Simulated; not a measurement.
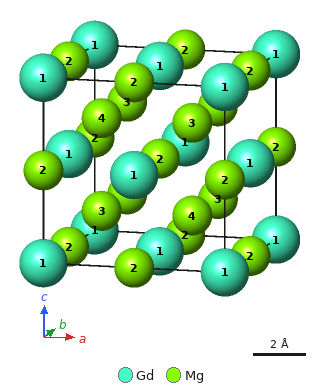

Starting structure of solid GdMg$_{3}$ (a generated structure, set up in Fm-3m). Style: spheres-only. Shown: the conventional cell (4 times the calculation's cell), slightly off an axis. Lengths and directions refer to the drawn axes.

The calculation used DFT PBE, scalar-relativistic, plane waves, PAW.

Input
```yaml
crystal:
  lattice:
    - [0.0, 3.6549990924, 3.6549990924]
    - [3.6549990924, 0.0, 3.6549990924]
    - [3.6549990924, 3.6549990924, 0.0]
  atoms:
    - { symbol: Gd, position: [0.0, 0.0, 0.0], spin: 7.7 }
    - { symbol: Mg, position: [0.5, 0.5, 0.5] }
    - { symbol: Mg, position: [0.25, 0.25, 0.25] }
    - { symbol: Mg, position: [0.75, 0.75, 0.75] }
basis:
  ecutwfc: 420
kpoints:
  mp_grid: { grid: [10, 10, 10] }
hamiltonian:
  xc: pbe
scf:
  occupations: { method: gaussian, width: 0.1 }
output:
  forces: true
  stress: true
  eigenvalues: true
  populations: true
  write_density: true
  write_potential: true
  elf: true
  volumetric_format: npy
magnetization:
  spin_polarized: true
relax:
  adjacent_minimum: "off"
  f_tol: 0.005
  max_steps: 80
  cell: { stress_tol: 0.05 }
```

Run as
```bash
dft run input.yaml --threads 4 --pin off --max-ram 10240MiB --backend cpu --events-out ev --progress --plain --runs-dir out
```

**Where does the relaxation end?**

No atom moves by more than 0.005 Å relative to the cell. The volume changes by +2.0 %, with a = b = c 7.310 → 7.358 Å (+0.7 %). Among the contacts that change: Mg2–Mg3 3.165 → 3.186 Å, Gd1–Mg3 3.165 → 3.186 Å. The space group stays Fm-3m (No. 225). Over 1 accepted move (2 points after the start) the energy falls by 1.2 meV per atom. All forces vanish by symmetry, so only the cell relaxes. Pressure: 0.80 GPa at the start and 0.02 GPa at the end. The SCF was repeated once at an unchanged geometry on a basis and grid sized afresh for the cell, which shifted the energy by less than 0.05 meV per atom at most.

Final geometry:

```
CELL_PARAMETERS angstrom
0.00000 3.67878 3.67878
3.67878 0.00000 3.67878
3.67878 3.67878 0.00000
ATOMIC_POSITIONS crystal
Gd 0.00000 0.00000 0.00000
Mg 0.50000 0.50000 0.50000
Mg 0.25000 0.25000 0.25000
Mg 0.75000 0.75000 0.75000
```

Run time: the PBE cell relaxation behind this (4 atoms in its input) needed 19 s of wall time on 4 threads of Arm Neoverse V1, with a peak memory of 0.58 GiB. The host was shared, so the time is rough. The program was a development build.
